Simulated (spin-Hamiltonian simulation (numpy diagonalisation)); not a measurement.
# V³⁺: spin levels against field

Levels of a spin Hamiltonian for V³⁺ with the field along y. Spin S = 1; g = 1.9493, 1.9422 and 1.9307 along x, y and z; D = −21600 MHz.

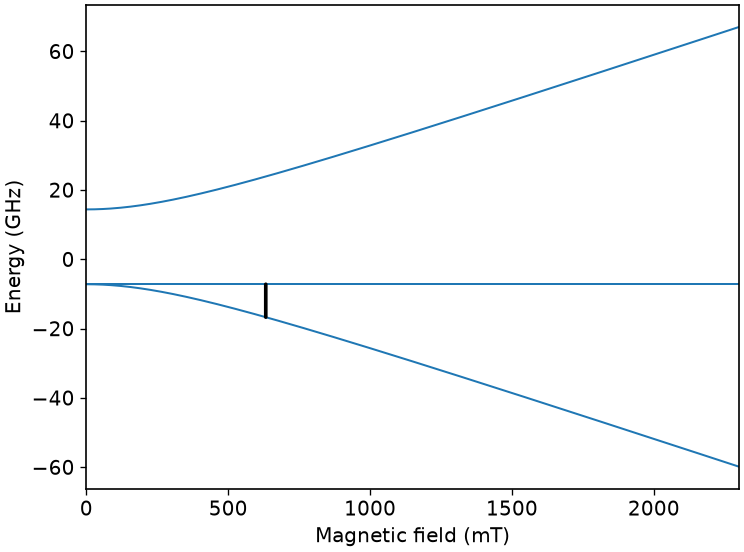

The diagram has 3 levels: 2S + 1 = 3 for the electron spin; the nucleus is left out. At zero field they fall into two groups, 21600 MHz apart. The splitting is the zero-field splitting of the electron spin. The short stroke marks the allowed transition at 9.5 GHz, at 632.3 mT.

Values given without a source come from calculations.
